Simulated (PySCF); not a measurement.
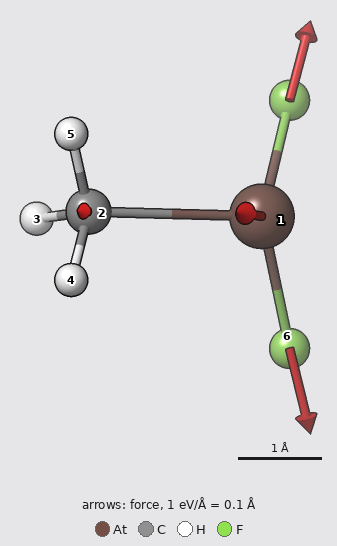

Starting geometry of CH₃AtF₂ with the computed forces as red arrows. The picture is a ball-and-stick view, seen at a tilt.

Theory: PySCF, RKS PBE, At def2-SVP with ECP60, C def2-SVP, H def2-SVP, F def2-SVP; non-relativistic Hamiltonian with scalar-relativistic core potentials; density fitting. Settings: symmetry kept (Cs).

Is this structure relaxed? If not, where do the atoms go?

Answer. It isn't relaxed: the largest force vector, on F atoms, is 11.23 eV/Å. The final displacements have little in common with the starting forces (cosine between the two patterns 0.07). The largest moves after the best rigid fit, 0.93 Å, are those of F atoms. By element the largest moves are F 0.93 Å, At 0.54 Å, H 0.37 Å, C 0.20 Å. Near-neighbour distances that change, for instance: At–F 1.858 → 2.131 Å, At–C 2.185 → 2.255 Å, C–H 1.090 → 1.103 Å. Bond angles that change, for instance: F–At–F 108.9° → 171.8°, C–At–F 108.9° → 85.9°, At–C–H 109.5° → 103.7°. After 13 geometry steps the energy has fallen by 5.432 eV. Largest force component: 10 eV/Å at the start, 0.0087 eV/Å at the end.

Timing: the PySCF run behind this (7 atoms in its input) took 36 s (wall time) on 2 threads of Arm Neoverse V1. The host was shared with other jobs.
